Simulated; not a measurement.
# LaNi2Ge2: relaxing cell and atoms, phonons and elastic constants, part 2 of 3

The task, for LaNi2Ge2: 4 runs in a chain (relaxing cell and atoms, phonons and elastic constants).

DFT r2SCAN, scalar-relativistic, plane waves, PAW.

**3. Phonons**

It takes the final geometry of step 2.

File input.yaml:

```yaml
crystal:
  lattice:
    - [-2.0908472003, 2.0908472003, 4.956620854]
    - [2.0908472003, -2.0908472003, 4.956620854]
    - [2.0908472003, 2.0908472003, -4.956620854]
  atoms:
    - { symbol: La, position: [0.0, 0.0, 0.0] }
    - { symbol: Ni, position: [0.75, 0.25, 0.5] }
    - { symbol: Ni, position: [0.25, 0.75, 0.5] }
    - { symbol: Ge, position: [0.3635991338, 0.3635991338, 0.0] }
    - { symbol: Ge, position: [0.6364008662, 0.6364008662, 0.0] }
scf:
  occupations: { method: fermi_dirac, width: 0.05 }
output:
  eigenvalues: true
hamiltonian:
  xc: r2scan
phonons:
  method: fd
  supercell: [1, 1, 1]
  amplitude: 0.01
  eigenvectors: true
kpoints:
  mp_grid: { grid: [14, 14, 14] }
```

Started as:

```bash
> dft run input.yaml --threads 8 --pin off --max-ram 16384MiB --backend cpu --events-out ev --progress --plain --runs-dir out
```

Output:

```text
Warning: RAYON_NUM_THREADS=8 ignored (pool sized by the plan → 8); use --threads N
Engine: dft, x86_64-unknown-linux-gnu
Pseudopotentials: kind: paw
Pseudopotential: La, paw, valence charge 11, recommended cutoff 500 eV (meta_gga), La.paw
Pseudopotential: Ni, paw, valence charge 18, recommended cutoff 500 eV (meta_gga), Ni.paw
Pseudopotential: Ge, paw, valence charge 14, recommended cutoff 500 eV (meta_gga), Ge.paw
Functional definition: r2SCAN
  parameter k0 = 0.174
  parameter k1 = 0.065
  parameter a1 = 4.9479
  exchange = r2scan_x(k0 = k0, k1 = k1, a1 = a1)
  correlation = r2scan_c
Crystal: 5 atoms, lattice volume = 86.674 Å³
Basis set: ecut = 500 eV, 2211 PW (Γ), exchange–correlation on 225×225×225 points (125 copies of the dense FFT grid, shifted against one another)
Bands: 45, of which v1, the nominal top of the filled ones, is band 38 counted from 1 (37 counted from 0)
Symmetry: 16 space group operations
k-points: 244 of 2744
Non-local potential: La, projectors of the file, l = 0: 3, l = 1: 2, l = 2: 2, l = 3: 3
Non-local potential: Ni, projectors of the file, l = 0: 3, l = 1: 2, l = 2: 3, l = 3: 1
Non-local potential: Ge, projectors of the file, l = 0: 2, l = 1: 2, l = 2: 3, l = 3: 1
PAW form: soft (Blöchl's): semilocal exchange-correlation on the pseudo side does not see the compensation charge
PAW frozen core: La, regenerated for the run's functional (the file was generated under x = pbe(κ = 0.804, μ = 0.2195149727645171), c = pbe(β = 0.06672455060314922))
PAW frozen core: Ni, regenerated for the run's functional (the file was generated under x = pbe(κ = 0.804, μ = 0.2195149727645171), c = pbe(β = 0.06672455060314922))
PAW frozen core: Ge, regenerated for the run's functional (the file was generated under x = pbe(κ = 0.804, μ = 0.2195149727645171), c = pbe(β = 0.06672455060314922))
PAW one-centre angular grid: La, 974 points (default); XC on 160 Gauss nodes
PAW one-centre angular grid: Ni, 590 points (default); XC on 160 Gauss nodes
PAW one-centre angular grid: Ge, 590 points (default); XC on 160 Gauss nodes
Initial density: superposition of atomic densities (neutral atoms: chi_scale 0, normalization atom), corrected by the library's trained network
Initial wavefunctions: pseudopotential atomic-orbital guess
Functional: x = r2scan, c = r2scan; τ floored in thin density (d = 2e-4 eV/Å³)
SCF iter   1: F=—  HF=-26564.516141 eV  |F-HF|=—  |Δ(HF+E_count)|=         —  Δρ=3.58e-2  dr2=1.14e0  dr2_τ=1.07e-1  ethr=1.77e-3  ⟨swp⟩=5.9  Hψ=38803  notcnv=0  defer=29
preconditioner: auto → Kerker (q_TF=auto, 2.663 Å⁻¹)  [metal: Δε(μ)=0.007 eV  Ē_g=14.909 eV  σ=0.050 eV  W_gap=0.03  n_scr=32 (ndim 8)  ℏωp=30.1 eV  f_vac=0.000  D(μ)=3.59/eV (n_scr^D=32)]
SCF iter   2: F=—  HF=-26564.733908 eV  |F-HF|=—  |Δ(HF+E_count)|=   2.18e-1  Δρ=4.61e-2  dr2=1.18e0  dr2_τ=8.38e-3  ethr=1.52e-3  ⟨swp⟩=3.0  Hψ=18504  notcnv=0  defer=458
SCF iter   3: F=—  HF=-26564.604575 eV  |F-HF|=—  |Δ(HF+E_count)|=   1.29e-1  Δρ=5.22e-3  dr2=5.73e-2  dr2_τ=2.41e-4  ethr=1.52e-3  ⟨swp⟩=2.2  Hψ=14689  notcnv=0  defer=458
SCF iter   4: F=—  HF=-26564.588925 eV  |F-HF|=—  |Δ(HF+E_count)|=   1.56e-2  Δρ=7.80e-3  dr2=3.40e-2  dr2_τ=3.53e-4  ethr=7.64e-5  ⟨swp⟩=3.0  Hψ=21002  notcnv=0  defer=451
SCF iter   5: F=—  HF=-26564.588097 eV  |F-HF|=—  |Δ(HF+E_count)|=   8.28e-4  Δρ=1.44e-3  dr2=2.70e-3  dr2_τ=1.19e-5  ethr=4.53e-5  ⟨swp⟩=2.1  Hψ=15997  notcnv=0  defer=451
SCF iter   6: F=—  HF=-26564.587756 eV  |F-HF|=—  |Δ(HF+E_count)|=   3.40e-4  Δρ=1.60e-3  dr2=1.80e-3  dr2_τ=7.74e-6  ethr=3.60e-6  ⟨swp⟩=2.0  Hψ=20004  notcnv=0  defer=451
SCF iter   7: F=—  HF=-26564.587718 eV  |F-HF|=—  |Δ(HF+E_count)|=   3.80e-5  Δρ=4.85e-4  dr2=1.69e-4  dr2_τ=9.26e-7  ethr=2.40e-6  ⟨swp⟩=1.6  Hψ=10890  notcnv=0  defer=451
SCF iter   8: F=—  HF=-26564.587710 eV  |F-HF|=—  |Δ(HF+E_count)|=   8.43e-6  Δρ=2.46e-5  dr2=5.91e-7  dr2_τ=1.35e-8  ethr=2.26e-7  ⟨swp⟩=2.0  Hψ=14665  notcnv=0  defer=451
SCF iter   9: F=—  HF=-26564.587753 eV  |F-HF|=—  |Δ(HF+E_count)|=   4.32e-5  Δρ=5.47e-5  dr2=2.15e-6  dr2_τ=1.02e-8  ethr=7.88e-10  ⟨swp⟩=2.7  Hψ=20906  notcnv=0  defer=451
SCF iter  10: F=—  HF=-26564.587753 eV  |F-HF|=—  |Δ(HF+E_count)|=   1.90e-7  Δρ=3.86e-6  dr2=1.20e-8  dr2_τ=1.05e-10  ethr=7.88e-10  ⟨swp⟩=2.0  Hψ=17607  notcnv=0  defer=451
[... 2 lines left out ...]
the search or the solves at the SCF's close seem to have found levels that the self-consistency loop had missed (the run counts 1). By its estimate they hold under 1e-12 electrons; where the run keeps them, the occupations were computed again with them
SCF 1 converged in 12 iterations: F = -26564.587753 eV  dr2 = 4.26e-10
Initial density: handed on by an earlier stage of this run
Initial wavefunctions: those handed on with the density
[... 2 lines left out ...]
preconditioner: auto → Kerker (q_TF=auto, 2.663 Å⁻¹)  [metal: Δε(μ)=0.005 eV  Ē_g=14.391 eV  σ=0.050 eV  W_gap=0.02  n_scr=32 (ndim 8)  ℏωp=30.1 eV  f_vac=0.000  D(μ)=3.92/eV (n_scr^D=32)]
[... 1 line left out ...]
SCF 2 converged in 2 iterations: F = -26564.587753 eV  dr2 = 8.29e-10
Symmetry: 4 space group operations
k-points: 428 of 2744 (time reversal used)
[... 2 lines left out ...]
preconditioner: auto → Kerker (q_TF=auto, 2.663 Å⁻¹)  [metal: Δε(μ)=0.004 eV  Ē_g=14.391 eV  σ=0.050 eV  W_gap=0.02  n_scr=32 (ndim 8)  ℏωp=30.1 eV  f_vac=0.000  D(μ)=3.92/eV (n_scr^D=32)]
[... 9 lines left out ...]
SCF 3 converged in 10 iterations: F = -26564.587468 eV  dr2 = 1.23e-11
Symmetry: 8 space group operations
k-points: 244 of 2744 (time reversal used)
[... 11 lines left out ...]
SCF 4 converged in 10 iterations: F = -26564.587469 eV  dr2 = 4.57e-11
Symmetry: 2 space group operations
k-points: 744 of 2744 (time reversal used)
[... 2 lines left out ...]
preconditioner: auto → Kerker (q_TF=auto, 2.663 Å⁻¹)  [metal: Δε(μ)=0.001 eV  Ē_g=14.391 eV  σ=0.050 eV  W_gap=0.01  n_scr=32 (ndim 8)  ℏωp=30.1 eV  f_vac=0.000  D(μ)=3.91/eV (n_scr^D=32)]
[... 10 lines left out ...]
SCF 5 converged in 11 iterations: F = -26564.587487 eV  dr2 = 4.93e-11
[... 2 lines left out ...]
preconditioner: auto → Kerker (q_TF=auto, 2.663 Å⁻¹)  [metal: Δε(μ)=0.002 eV  Ē_g=14.391 eV  σ=0.050 eV  W_gap=0.01  n_scr=32 (ndim 8)  ℏωp=30.1 eV  f_vac=0.000  D(μ)=3.92/eV (n_scr^D=32)]
[... 12 lines left out ...]
SCF 6 converged in 13 iterations: F = -26564.587454 eV  dr2 = 2.28e-11
[... 2 lines left out ...]
preconditioner: auto → Kerker (q_TF=auto, 2.663 Å⁻¹)  [metal: Δε(μ)=0.001 eV  Ē_g=14.391 eV  σ=0.050 eV  W_gap=0.00  n_scr=32 (ndim 8)  ℏωp=30.1 eV  f_vac=0.000  D(μ)=3.92/eV (n_scr^D=32)]
[... 10 lines left out ...]
SCF 7 converged in 11 iterations: F = -26564.587304 eV  dr2 = 9.18e-11
[... 2 lines left out ...]
preconditioner: auto → Kerker (q_TF=auto, 2.663 Å⁻¹)  [metal: Δε(μ)=0.002 eV  Ē_g=14.389 eV  σ=0.050 eV  W_gap=0.01  n_scr=32 (ndim 8)  ℏωp=30.1 eV  f_vac=0.000  D(μ)=3.91/eV (n_scr^D=32)]
[... 7 lines left out ...]
SCF iter   9: F=—  HF=-26564.587372 eV  |F-HF|=—  |Δ(HF+E_count)|=   2.03e-9  Δρ=1.39e-6  dr2=1.57e-9  dr2_τ=1.55e-11  ethr=1.06e-11  ⟨swp⟩=2.0  Hψ=18137  notcnv=0  defer=275
SCF iter  10: F=—  HF=-26564.587372 eV  |F-HF|=—  |Δ(HF+E_count)|=  3.09e-10  Δρ=1.44e-6  dr2=1.40e-9  dr2_τ=3.89e-12  ethr=2.10e-12  ⟨swp⟩=2.4  Hψ=17949  notcnv=0  defer=275
SCF iter  11: F=-26564.587372 eV  HF=-26564.587372 eV  |F-HF|=2.91e-11  |Δ(HF+E_count)|=  6.55e-11  Δρ=1.84e-7  dr2=2.57e-11  dr2_τ=3.30e-13  ethr=1.00e-12  ⟨swp⟩=4.0  Hψ=45729  notcnv=0
SCF 8 converged in 11 iterations: F = -26564.587372 eV  dr2 = 2.57e-11
iter 1 solved again at ethr=4.69e-10 eV; its pass at ethr=3.10e-3 eV (dr2=3.52e-7 eV) is discarded
SCF iter   1: F=—  HF=-26564.587372 eV  |F-HF|=—  |Δ(HF+E_count)|=         —  Δρ=2.94e-5  dr2=1.06e-7  dr2_τ=9.80e-7  ethr=4.69e-10  ⟨swp⟩=3.9  Hψ=49573  notcnv=0  defer=268
preconditioner: auto → Kerker (q_TF=auto, 2.663 Å⁻¹)  [metal: Δε(μ)=0.001 eV  Ē_g=14.391 eV  σ=0.050 eV  W_gap=0.01  n_scr=32 (ndim 8)  ℏωp=30.1 eV  f_vac=0.000  D(μ)=3.93/eV (n_scr^D=32)]
SCF iter   2: F=—  HF=-26564.587372 eV  |F-HF|=—  |Δ(HF+E_count)|=   2.59e-7  Δρ=1.59e-5  dr2=4.27e-8  dr2_τ=4.81e-10  ethr=1.41e-10  ⟨swp⟩=2.0  Hψ=17294  notcnv=0  defer=268
SCF iter   3: F=—  HF=-26564.587372 eV  |F-HF|=—  |Δ(HF+E_count)|=  3.02e-10  Δρ=1.36e-5  dr2=1.02e-7  dr2_τ=4.30e-10  ethr=5.69e-11  ⟨swp⟩=2.0  Hψ=14361  notcnv=0  defer=268  recentre
SCF iter   4: F=—  HF=-26564.587372 eV  |F-HF|=—  |Δ(HF+E_count)|=   9.75e-9  Δρ=1.73e-6  dr2=2.66e-9  dr2_τ=3.01e-11  ethr=5.69e-11  ⟨swp⟩=2.0  Hψ=13699  notcnv=0  defer=268
SCF iter   5: F=—  HF=-26564.587372 eV  |F-HF|=—  |Δ(HF+E_count)|=  4.00e-11  Δρ=8.33e-7  dr2=5.50e-10  dr2_τ=3.61e-12  ethr=3.55e-12  ⟨swp⟩=2.2  Hψ=16112  notcnv=0  defer=268
SCF iter   6: F=-26564.587372 eV  HF=-26564.587372 eV  |F-HF|=7.28e-12  |Δ(HF+E_count)|=  8.37e-11  Δρ=1.65e-7  dr2=3.16e-11  dr2_τ=7.65e-13  ethr=1.00e-12  ⟨swp⟩=4.0  Hψ=44776  notcnv=0
SCF 9 converged in 6 iterations: F = -26564.587372 eV  dr2 = 3.16e-11
SCF converged after 2 iterations
Free energy (F): -26564.587753 eV
Harris-Foulkes:  -26564.587753 eV  (|F-HF|=8.08e-10)
Internal energy: -26564.555459 eV  (E = F + TS)
E sigma→0 (E₀):  -26564.571606 eV
Entropy (-TS):   -0.032294 eV (-6.459 meV/atom)
Fermi energy:    13.947624 eV
--- Per-component energies (eV) ---
  E_band       = -925.349925
  E_kinetic    = 985.714269
  E_local      = -14177.115392  (includes V_loc(G=0)·N_el)
  E_nonlocal   = 2221.912048
  E_hartree    = 6197.187908
  E_xc         = -430.024229
  E_vxc        = -533.313671  (∫ρ·V_xc dr)
  E_paw        = -12802.223053  (= ΣΔE_a)
  E_vpaw       = -1850.337129  (= ΣTr[D̂ρ^β])
  E_aug_tail   = 0.000496  (compensation charges beyond the density's cutoff)
  E_vtau       = 33.417231  (kinetic-family band-sum trace: ∫τ·v_τ [+ j·A + Jᵃ·Aᵃ] dr)
  E_ewald      = -8557.304350
  E_core_change = -2.703156  (= ΣΔE_core)
  E_smearing   = -0.032294  (= −TS)
  E_closure    = -0.000000  (closes the sum)
  Σ components = -26564.587753   (vs F -26564.587753, Δ=0.00e0)
--- Forces (eV/Å), atoms counted from 1 ---
  atom   1  La     0.00000000     0.00000000    -0.00000000
  atom   2  Ni     0.00000000     0.00000000     0.00000000
  atom   3  Ni    -0.00000000     0.00000000    -0.00000000
  atom   4  Ge     0.00000000    -0.00000000     0.00004574
  atom   5  Ge    -0.00000000     0.00000000    -0.00004574
  max |Σ_I F_I| component: 1.04e-17 eV/Å
--- Band table (eV; the first three rows and the last of 244) ---
  k-point 0: bands = ["-92.6995", "-92.6974", "-51.6417", "-51.6387", "-51.6371", "-51.6371", "-51.6212", "-51.6212", "-19.4568", "-10.8036", "-10.7568", "-10.7568", "-10.7199", "-10.7199", "-10.6982", "-10.6971", "-10.6956", "-10.6840", "-10.6679", "-2.8493", "-2.6899", "-2.6899", "2.5454", "6.3319", "8.6525", "10.9589", "10.9589", "11.3190", "11.5361", "11.5361", "11.9496", "12.2856", "12.6097", "12.6097", "12.6573", "12.6963", "13.1326", "13.6442", "15.4822", "15.4822", "16.0348", "16.7958", "16.9141", "16.9188", "16.9188"]
  k-point 1: bands = ["-92.6994", "-92.6975", "-51.6416", "-51.6388", "-51.6372", "-51.6363", "-51.6221", "-51.6211", "-19.4545", "-10.8037", "-10.7573", "-10.7570", "-10.7202", "-10.7196", "-10.6980", "-10.6966", "-10.6953", "-10.6840", "-10.6682", "-2.8446", "-2.7209", "-2.7051", "2.6540", "6.2883", "8.7361", "10.8006", "10.9805", "11.2659", "11.3755", "11.4872", "12.1150", "12.2807", "12.5329", "12.6157", "12.6192", "12.6867", "13.2369", "13.6217", "15.0789", "15.6372", "16.2097", "16.7951", "16.9089", "16.9108", "16.9127"]
  k-point 2: bands = ["-92.6993", "-92.6976", "-51.6414", "-51.6390", "-51.6375", "-51.6339", "-51.6245", "-51.6210", "-19.4483", "-10.8039", "-10.7587", "-10.7575", "-10.7209", "-10.7188", "-10.6973", "-10.6954", "-10.6944", "-10.6838", "-10.6691", "-2.8318", "-2.7976", "-2.7473", "2.9489", "6.1843", "8.9229", "10.4721", "10.6533", "11.0456", "11.4540", "11.4684", "12.2743", "12.3515", "12.4394", "12.5178", "12.6406", "12.6908", "13.3489", "13.5955", "14.4521", "15.9943", "16.5271", "16.7887", "16.8781", "16.8834", "16.8921"]
  k-point 243: bands = ["-92.6995", "-92.6974", "-51.6417", "-51.6387", "-51.6371", "-51.6371", "-51.6212", "-51.6212", "-19.4547", "-10.8083", "-10.7652", "-10.7652", "-10.7110", "-10.7110", "-10.7032", "-10.6921", "-10.6888", "-10.6782", "-10.6737", "-3.0019", "-2.6946", "-2.6946", "4.0892", "4.1088", "9.8520", "10.7974", "10.7974", "11.3413", "11.4208", "11.4208", "11.5227", "11.6004", "12.6575", "13.1168", "13.1168", "13.1326", "14.4143", "15.1461", "16.0910", "16.3126", "16.5773", "16.5773", "16.8301", "16.8800", "16.8800"]
--- Phonons: 7 displaced members + reference (amplitude 0.01 Å, Σ member SCF iterations 72) ---
  symmetry images taken by strict's conditions (phonons.symmetry_images: auto; settled by no image being taken that strict refuses)
  ASR residual: 3.959e-4 → 0.000e0 eV/Å²; symmetrization residual: 1.593e-4 eV/Å²
  largest component of a force at the reference: 4.6e-5 eV/Å
  ASR residual per site (eV/Å²): 3.96e-4 2.62e-4 2.62e-4 2.89e-4 2.89e-4
  Γ frequencies (cm⁻¹): 0.00 0.00 0.00 29.03 29.03 128.27 128.27 130.01 161.67 184.79 215.18 234.47 234.47 235.36 235.36
  density of states and harmonic sums: on the 16×16×21 q-mesh, interpolated from the force constants of a 1×1×1 supercell (no non-analytic term)
  largest difference from the sums on the solved wave vectors: F 3.53e-1 eV, S 5.92e-4 and C_V 2.40e-4 eV/K
  zero-point energy: 0.138134 eV/cell   skipped modes (ω ≤ 0): 332, of them read as no rigid motion or as one in doubt: 329 (2.173e-1 modes/cell left out, lowest -58.37 cm⁻¹)   left out of the sums: 1.45e-2 of the cell's modes: C_V's classical limit lies that fraction below 3 k_B per atom; for a crystal, a wire or a layer, F and S can be off by more, and a phonons.interpolated_qmesh denser along its periods is the remedy for the sampling
```

Wall time 7.2 min (8 threads of Intel Xeon Platinum 8259CL at 2.50GHz (Skylake/Cascade Lake), shared host); peak memory 3.5 GiB.

Optical levels at the zone centre, without the three acoustic modes (i: imaginary):

```
cm⁻¹   THz  modes
  29  0.87      2
 128  3.85      2
 130  3.90      1
 162  4.85      1
 185  5.54      1
 215  6.45      1
 234  7.03      2
 235  7.06      2
```

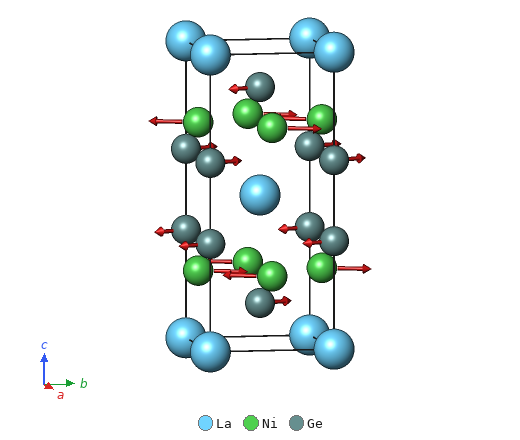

Displacements in the lowest optical mode (29 cm⁻¹), as red arrows in proportion to each atom's move. It is one member of a degenerate level, so its direction within the level is arbitrary.

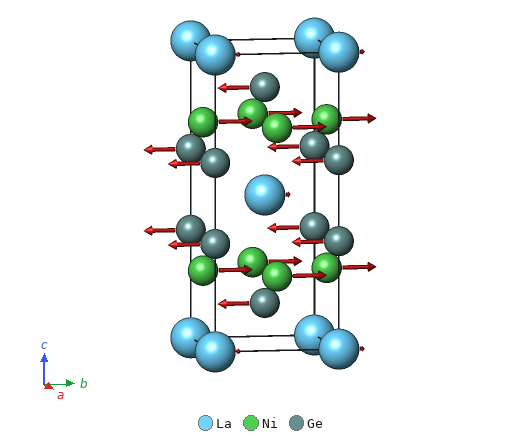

Displacements in the highest mode (235 cm⁻¹), as red arrows in proportion to each atom's move. It is one member of a degenerate level, so its direction within the level is arbitrary.

(Continued in part 3 of 3.)
